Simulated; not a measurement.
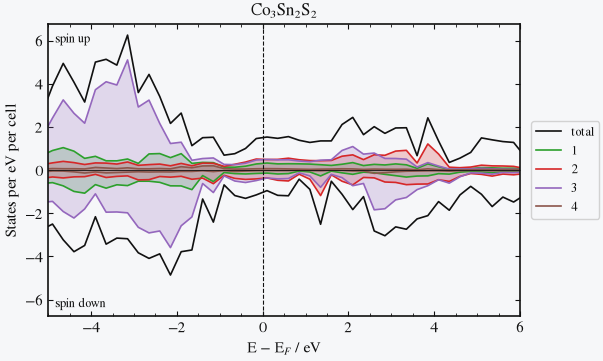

Density of states. Energies are counted from the Fermi level. The partial curves are projected on Löwdin-orthogonalised atomic shells. Spin-down states are drawn negative.

The material is Co3Sn2S2, space group P1 (No. 1), 7 atoms in the cell, a distorted cell; a = 5.56 Å, b = 5.73 Å, c = 5.51 Å, α = 123.59°, β = 120.06°, γ = 57.92°.

Method: DFT with r2SCAN, PAW plane waves, Ueff = 3.19 eV on Co d, spin-polarised, 4×4×4 k mesh, 500 eV cutoff, Fermi-Dirac smearing of 0.1 eV.

**The numbered curves are projections. Which is which? The candidates: Co 3d, S 3p, Sn 5p, Sn 5s.**

1 is S 3p; 2 is Sn 5p; 3 is Co 3d; 4 is Sn 5s.

**Metal or insulator, and how many states lie at the Fermi level?**

It is a metal. The density of states at the Fermi level is about 2.5 per eV and cell (mean within 0.25 eV), or 0.36 per atom.

This magnetic state lies 40 meV an atom above the lowest one found. The cell is at 6 GPa in this functional.

Time and hardware: the run behind this (7 atoms in its input) took 1.7 min of wall time on one thread (processor not recorded). The program was a development build.
